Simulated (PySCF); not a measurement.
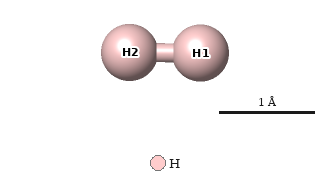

The structure as given in the input (ball-and-stick view, seen at a tilt; atoms are numbered from 1 in the order of the input).

# Two runs on H2

System: H2.
Method of run A: RKS PBE0-D4/def2-TZVPP, density fitting (PySCF 2.14.0).

The geometry comes from this level: PBE0-D4/def2-TZVP. Text and figures count atoms from 1; the logs count them from 0 in places.

**Input file, run A**
```python
import json, numpy as np
from pyscf import gto, scf, dft, mp, cc
EV, BOHR = 27.211386245988, 0.529177210903
mol = gto.M(atom="""
H -1.649834 -0.109857 -1.320508
H -1.132819 -0.641479 -1.402019
""", basis="def2-tzvpp", charge=0, spin=0, max_memory=7225, verbose=0)
def mean_field(mol, dm=None):
    mf = dft.RKS(mol, xc="pbe0").density_fit()
    mf.conv_tol = 1e-9; mf.grids.level = 4
    mf.kernel(dm0=dm)
    if not mf.converged: mf = mf.newton().run(mf.mo_coeff, mf.mo_occ)
    assert mf.converged
    return mf
def d4(mol):
    from pyscf.dispersion.dftd4 import DFTD4Dispersion
    real = gto.M(atom=[(mol.atom_pure_symbol(i), mol.atom_coord(i)) for i in range(2)], unit='B', charge=mol.charge, spin=None, basis='def2-svp', verbose=0)
    r = DFTD4Dispersion(real, xc="pbe0", atm=True).get_dispersion(grad=True); return r["energy"], r["gradient"]
def energy_and_gradient(mol, dm=None):
    mf = mean_field(mol, dm); e, g = d4(mol)
    return mf, (mf.e_tot + e) * EV, (mf.nuc_grad_method().kernel()[:2] + g) * EV / BOHR
out = {}
mf = mean_field(mol); e = d4(mol)[0]
out.update(energy=(mf.e_tot + e) * EV, converged=True, dispersion=e * EV)
out['s2'] = mf.spin_square()[0]; out['nelec'] = mol.nelec
print(f"Total energy {out['energy']:.6f} eV, <S^2> {out['s2']:.4f}")
json.dump(out, open("out.json", "w"), default=float)
```

Command:
```bash
OMP_NUM_THREADS=4 python run.py
```

Hardware: 4 threads of Oxide Virtual Turin-like, 27 GiB of memory available, shared host.

**Output (run A)**
```
Total energy -31.798204 eV, <S^2> 0.0000
```

The input of run B differs as follows (lines with − go, lines with + come):
```diff
-    mf = dft.RKS(mol, xc="pbe0").density_fit()
+    mf = dft.RKS(mol, xc="pbe").density_fit()
-    r = DFTD4Dispersion(real, xc="pbe0", atm=True).get_dispersion(grad=True); return r["energy"], r["gradient"]
+    r = DFTD4Dispersion(real, xc="pbe", atm=True).get_dispersion(grad=True); return r["energy"], r["gradient"]
```

What does this change do to the results?

The total energies belong to different models, so their difference says nothing on which is more stable or more accurate. The functional changes from PBE0 to PBE.

**Output (run B)**
```
Total energy -31.737596 eV, <S^2> 0.0000
```

**The two runs side by side**

| quantity | run A | run B |
| --- | --- | --- |
| outcome | converged | converged |
| total energy (hartree) | −1.168562 | −1.166335 |
| basis functions | 28 | 28 |
| wall time (shared host) | 1.2 s | 0.9 s |
